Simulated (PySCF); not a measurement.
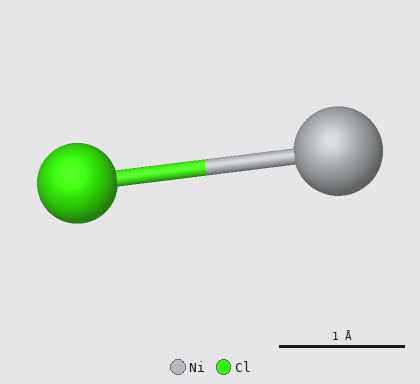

A diatomic species, drawn at its HF/def2-TZVPPD (UHF) bond length. Charge +1, triplet. Singly occupied orbitals: π↑ δ↑. Program: PySCF 2.14.0; Ni def2-TZVPPD, Cl def2-TZVPPD; non-relativistic.

Give the equilibrium distance, the harmonic wavenumber and the dissociation energy to ground-configuration atoms with HF/def2-TZVPPD (UHF); M06-L/def2-TZVPPD (UKS).

The species is NiCl(+).

```csv
level,r_e (Å),ω_e (cm⁻¹),D_e (eV)
HF/def2-TZVPPD (UHF),2.103,481,2.14
M06-L/def2-TZVPPD (UKS),2.034,469,3.00
```

The run warned: occupation changed along the curve.
